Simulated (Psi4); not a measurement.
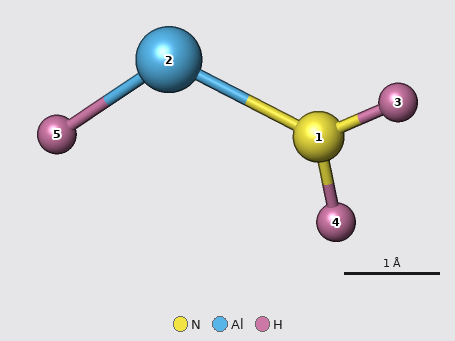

Figure 1. The input geometry (ball-and-stick view, seen at a tilt; atoms are numbered from 1 in the order of the input). Sticks mark near contacts.

## Run report: AlNH3, property calculation

- system: AlNH3, multiplicity 2, SMILES [NH2][AlH]
- method: BB1K/pcseg-0, UKS, DKH2 (Psi4 1.11)

The geometry comes from this level: PBE0-D4/def2-TZVP.

The input (job.in)
```
memory 1600 mb

molecule system {
  0 2
  N     -0.116600    -0.660800     0.175100
  Al     0.836600     0.833900     0.120800
  H      0.148500    -1.505300     0.655500
  H     -1.010300    -0.782800    -0.277400
  H      0.191800     2.041400    -0.715400
  symmetry c1
  no_reorient
  no_com
}

set reference uks
set scf_type mem_df
set relativistic dkh
set dkh_order 2

e_tot, wfn = energy("bb1k/pcseg-0", return_wfn=True)
oeprop(wfn, "NO_OCCUPATIONS", "MBIS_CHARGES")
```

Launch command:
```bash
psi4 -n 1 job.in job.out
```

What the program printed
```
Psi4 1.11 release

Relativistic analytic gradients are not implemented yet, re-routing to finite differences.

   => Loading Basis Set <=

    Name: PCSEG-0
    Role: ORBITAL
    Keyword: BASIS

         ---------------------------------------------------------
                                   SCF
                              UKS Reference
                        1 Threads,   1525 MiB Core
         ---------------------------------------------------------

  ==> Geometry <==

    Molecular point group: c1
    Full point group: C1

    Geometry (in Angstrom), charge = 0, multiplicity = 2:

       Center              X                  Y                   Z               Mass
    ------------   -----------------  -----------------  -----------------  -----------------
         N           -0.116600000000    -0.660800000000     0.175100000000    14.003074004430
         AL           0.836600000000     0.833900000000     0.120800000000    26.981538530000
         H            0.148500000000    -1.505300000000     0.655500000000     1.007825032230
         H           -1.010300000000    -0.782800000000    -0.277400000000     1.007825032230
         H            0.191800000000     2.041400000000    -0.715400000000     1.007825032230

  Running in c1 symmetry.

  Rotational constants: A =      2.71005  B =      0.35286  C =      0.31226 [cm^-1]
  Rotational constants: A =  81245.12255  B =  10578.34210  C =   9361.32810 [MHz]
  Nuclear repulsion =   46.235092034097001

  Charge       = 0
  Multiplicity = 2
  Electrons    = 23
  Nalpha       = 12
  Nbeta        = 11

  ==> Algorithm <==

  SCF Algorithm Type is MEM_DF.
  DIIS enabled.
  MOM disabled.
  Fractional occupation disabled.
  Guess Type is SAD.
  Energy threshold   = 1.00e-06
  Density threshold  = 1.00e-06
  Integral threshold = 1.00e-12

  ==> Primary Basis <==

  Basis Set: PCSEG-0
    Blend: PCSEG-0
    Number of shells: 18
    Number of basis functions: 28
    Number of Cartesian functions: 28
    Spherical Harmonics?: true
    Max angular momentum: 1

  ==> DFT Potential <==

   => LibXC <=

    Version 7.1.2

   => Composite Functional: BB1K <=

    BB1K Hyb-GGA Exchange-Correlation Functional

    Deriv               =              1
    GGA                 =           TRUE
    Meta                =           TRUE

    Exchange Hybrid     =           TRUE
    MP2 Hybrid          =          FALSE

   => Exchange Functionals <=

    0.5800         Becke 88

   => Exact (HF) Exchange <=

    0.4200               HF

   => Correlation Functionals <=

    1.0000   Becke correlation 95

   => LibXC Density Thresholds  <==

    XC_HYB_MGGA_XC_BB1K:  1.00E-14

   => Molecular Quadrature <=

    Radial Scheme          =       TREUTLER
    Pruning Scheme         =           NONE
    Nuclear Scheme         =       TREUTLER

    Blocking Scheme        =         OCTREE
    BS radius alpha        =              1
    Pruning alpha          =              1
    Radial Points          =             75
    Spherical Points       =            302
    Total Points           =         109150
    Total Blocks           =            874
    Max Points             =            256
    Max Functions          =             28
    Weights Tolerance      =       1.00E-15

   => Loading Basis Set <=

    Name: (PCSEG-0 AUX)
    Role: JKFIT
    Keyword: DF_BASIS_SCF

   => Loading Basis Set <=

    Name: (PCSEG-0 AUX)
    Role: DECON
    Keyword: BASIS_RELATIVISTIC

  ==> Integral Setup <==

  DFHelper Memory: AOs need 0.002 GiB; user supplied 0.927 GiB.
  SCF_SUBTYPE=INCORE selected. In-core MEM_DF algorithm will be used.
  Using in-core AOs.

  ==> MemDFJK: Density-Fitted J/K Matrices <==

    J tasked:                   Yes
    K tasked:                   Yes
    wK tasked:                   No
    Memory [MiB]:               949
    Algorithm:                 Core
    Schwarz Cutoff:           1E-12
    Mask sparsity (%):       0.2551
    Fitting Condition:        1E-10

   => Auxiliary Basis Set <=

  Basis Set: (PCSEG-0 AUX)
    Blend: DEF2-UNIVERSAL-JKFIT
    Number of shells: 81
    Number of basis functions: 259
    Number of Cartesian functions: 308
    Spherical Harmonics?: true
    Max angular momentum: 4

  Cached 100.0% of DFT collocation blocks in 0.191 [GiB].

    Computing 2-order Douglas-Kroll-Hess integrals.
    Adding Douglas-Kroll-Hess corrections to the potential integrals.
  Minimum eigenvalue in the overlap matrix is 4.6239237449E-02.
  Reciprocal condition number of the overlap matrix is 1.1102800382E-02.
    Using symmetric orthogonalization.

  ==> Pre-Iterations <==

  SCF Guess: Superposition of Atomic Densities via on-the-fly atomic UHF (no occupation information).

   -------------------------
    Irrep   Nso     Nmo
   -------------------------
     A         28      28
   -------------------------
    Total      28      28
   -------------------------

  ==> Iterations <==

                           Total Energy        Delta E     RMS |[F,P]|

   @DF-UKS iter SAD:  -298.38006712400272   -2.98380e+02   0.00000e+00
   @DF-UKS iter   1:  -298.75659628592553   -3.76529e-01   2.34565e-02 DIIS/ADIIS
   @DF-UKS iter   2:  -298.50758963751844    2.49007e-01   3.22147e-02 DIIS/ADIIS
   @DF-UKS iter   3:  -298.93650284931431   -4.28913e-01   1.25020e-03 DIIS/ADIIS
   @DF-UKS iter   4:  -298.93769689480922   -1.19405e-03   2.26715e-04 DIIS/ADIIS
   @DF-UKS iter   5:  -298.93772846041617   -3.15656e-05   5.31655e-05 DIIS
   @DF-UKS iter   6:  -298.93773163198790   -3.17157e-06   1.50066e-05 DIIS
   @DF-UKS iter   7:  -298.93773207555620   -4.43568e-07   4.91954e-06 DIIS
   @DF-UKS iter   8:  -298.93773211889254   -4.33363e-08   1.19082e-06 DIIS
   @DF-UKS iter   9:  -298.93773212204366   -3.15111e-09   3.49985e-07 DIIS
  Energy and wave function converged.

  ==> Post-Iterations <==

   Electrons on quadrature grid:
      Nalpha   =   11.9999953972 ; deviation = -4.603e-06
      Nbeta    =   10.9999968407 ; deviation = -3.159e-06
      Ntotal   =   22.9999922379 ; deviation = -7.762e-06

   @Spin Contamination Metric:   2.301426581E-03
   @S^2 Expected:                7.500000000E-01
   @S^2 Observed:                7.523014266E-01
   @S   Expected:                5.000000000E-01
   @S   Observed:                5.000000000E-01

    Orbital Energies [Eh]
    ---------------------

    Alpha Occupied:

       1A    -56.790000     2A    -14.640151     3A     -4.310977
       4A     -2.842686     5A     -2.842145     6A     -2.838186
       7A     -0.897817     8A     -0.523858     9A     -0.485817
      10A     -0.376755    11A     -0.296963    12A     -0.215945

    Alpha Virtual:

      13A     -0.003694    14A      0.071814    15A      0.120651
      16A      0.181274    17A      0.186716    18A      0.199794
      19A      0.574434    20A      0.616057    21A      0.697160
      22A      0.831115    23A      0.846712    24A      0.866984
      25A      1.059502    26A      1.223446    27A      1.368098
      28A      1.420022

    Beta Occupied:

       1A    -56.786179     2A    -14.639511     3A     -4.305905
       4A     -2.839146     5A     -2.835886     6A     -2.833296
       7A     -0.896484     8A     -0.521563     9A     -0.472932
      10A     -0.354051    11A     -0.298324

    Beta Virtual:

      12A     -0.058939    13A      0.015549    14A      0.084281
      15A      0.145794    16A      0.187649    17A      0.200879
      18A      0.206003    19A      0.603316    20A      0.633452
      21A      0.714964    22A      0.837083    23A      0.862326
      24A      0.873696    25A      1.061905    26A      1.222453
      27A      1.371632    28A      1.424448

    Final Occupation by Irrep:
              A
    DOCC [    11 ]
    SOCC [     1 ]
    NA   [    12 ]
    NB   [    11 ]

  @DF-UKS Final Energy:  -298.93773212204366

   => Energetics <=

    Nuclear Repulsion Energy =             46.2350920340970006
    One-Electron Energy =                -505.0999870821975151
    Two-Electron Energy =                 175.7395277990026443
    DFT Exchange-Correlation Energy =     -15.8123648729458477
    Empirical Dispersion Energy =           0.0000000000000000
    VV10 Nonlocal Energy =                  0.0000000000000000
    Total Energy =                       -298.9377321220437125

  UHF NO Occupations:
  HONO-2 :   10  A 1.9994894
  HONO-1 :   11  A 1.9993869
  HONO-0 :   12  A 1.0000000
  LUNO+0 :   13  A 0.0006131
  LUNO+1 :   14  A 0.0005106
  LUNO+2 :   15  A 0.0000225
  LUNO+3 :   16  A 0.0000035

Computation Completed

Properties will be evaluated at   0.000000,   0.000000,   0.000000 [a0]

Properties computed using the SCF density matrix

 Multipole Moments:

 ------------------------------------------------------------------------------------
     Multipole            Electronic (a.u.)      Nuclear  (a.u.)        Total (a.u.)
 ------------------------------------------------------------------------------------

 L = 1.  Multiply by 2.5417464519 to convert [e a0] to [Debye]
 Dipole X            :        -17.8295628           17.7437724           -0.0857903
 Dipole Y            :        -11.8440085           11.2786414           -0.5653671
 Dipole Z            :         -4.4722653            4.6464586            0.1741933
 Magnitude           :                                                    0.5977819

 ------------------------------------------------------------------------------------

	total time  =          4 seconds =       0.07 minutes

Properties will be evaluated at   0.000000,   0.000000,   0.000000 [a0]
OEProp: No title given, name of density matrix used for the following properties is 'SCF alpha density'
  ==> Computing MBIS Charges <==

  Electron Count from Grid (Expected Number): 22.99999 (23.00000)
  Difference: -0.00001

  MBIS Charges: (a.u.)
   Center  Symbol  Z      Pop.       Charge
      1       N    7    8.158178   -1.158178
      2      AL   13   12.310663    0.689337
      3       H    1    0.610613    0.389387
      4       H    1    0.609255    0.390745
      5       H    1    1.311282   -0.311282

  MBIS Dipoles: [e a0]
   Center  Symbol  Z        X           Y           Z
      1       N    7   -0.063377   -0.056564   -0.013248
      2      AL   13   -0.576082   -0.179630   -0.251866
      3       H    1    0.006118   -0.011740    0.008039
      4       H    1   -0.012579    0.001953   -0.007813
      5       H    1   -0.035333    0.034572   -0.033395

  MBIS Quadrupoles: [e a0^2]
   Center  Symbol  Z      XX        XY        XZ        YY        YZ        ZZ
      1       N    7   -5.7138   -0.0328    0.0620   -5.6449   -0.0799   -5.7353
      2      AL   13   -8.6388   -0.2633   -0.6848   -8.0146    0.1608   -7.6778
      3       H    1   -0.2771    0.0003    0.0042   -0.2798   -0.0018   -0.2818
      4       H    1   -0.2800   -0.0014    0.0030   -0.2759   -0.0041   -0.2810
      5       H    1   -1.2538    0.0064   -0.0290   -1.1808   -0.0066   -1.2202

  MBIS Octupoles: [e a0^3]
   Center  Symbol  Z      XXX       XXY       XXZ       XYY       XYZ       XZZ       YYY       YYZ       YZZ       ZZZ
      1       N    7   -0.4182   -0.1373    0.1083   -0.1896    0.0405   -0.1888   -0.3005   -0.1904   -0.1768   -0.1220
      2      AL   13   -5.9747   -0.2163   -1.0259   -0.7243   -0.3212   -1.9357   -1.0351   -0.4196   -0.9069   -2.5397
      3       H    1    0.0122   -0.0125    0.0074    0.0043    0.0018    0.0026   -0.0305    0.0018   -0.0124    0.0233
      4       H    1   -0.0313    0.0030   -0.0013   -0.0114    0.0006   -0.0119    0.0024   -0.0081   -0.0007   -0.0229
      5       H    1   -0.1736    0.0131   -0.0545   -0.0239   -0.0004   -0.0595    0.0278   -0.0239    0.0003   -0.0817

  MBIS Radial Moments:
   Center  Symbol  Z      [a0^2]      [a0^3]      [a0^4]
      1       N    7   17.094066   38.142440   100.826265
      2      AL   13   24.331176   80.438267   328.815189
      3       H    1    0.838699    1.374685    2.680863
      4       H    1    0.836906    1.369406    2.661380
      5       H    1    3.654860    8.608666   23.978640

  MBIS Valence Widths: [a0]
   Center  Symbol  Z     Width
      1       N    7    0.473701
      2      AL   13    0.808474
      3       H    1    0.343392
      4       H    1    0.343553
      5       H    1    0.485983

  MBIS Valence Charges: (a.u.)
   Center  Symbol  Z     Charge
      1       N    7   -6.514438
      2      AL   13   -2.799318
      3       H    1   -0.610613
      4       H    1   -0.609255
      5       H    1   -1.311282
  Natural Orbital Occupations:

  Alpha Occupations:
  HONO-2 :   10  A    1.000
  HONO-1 :   11  A    1.000
  HONO-0 :   12  A    1.000
  LUNO+0 :   13  A    0.000
  LUNO+1 :   14  A    0.000
  LUNO+2 :   15  A    0.000
  LUNO+3 :   16  A    0.000

  Beta Occupations:
  HONO-2 :    9  A    1.000
  HONO-1 :   10  A    1.000
  HONO-0 :   11  A    1.000
  LUNO+0 :   12  A    0.000
  LUNO+1 :   13  A    0.000
  LUNO+2 :   14  A    0.000
  LUNO+3 :   15  A    0.000

  Total Occupations:
  HONO-2 :    9  A    2.000
  HONO-1 :   10  A    2.000
  HONO-0 :   11  A    2.000
  LUNO+0 :   12  A    1.000
  LUNO+1 :   13  A    0.000
  LUNO+2 :   14  A    0.000
  LUNO+3 :   15  A    0.000

    Psi4 run time: 0:00:05.84
```

Results in brief

```csv
quantity,value
outcome,converged
total energy,−298.937732 hartree
basis functions,28
⟨S²⟩,0.752
dipole moment,1.52 D
hardware,"1 thread of Intel Xeon (Sapphire Rapids), 64 GiB of memory available, shared host"
wall time,7.2 s
peak memory,0.4 GiB
```
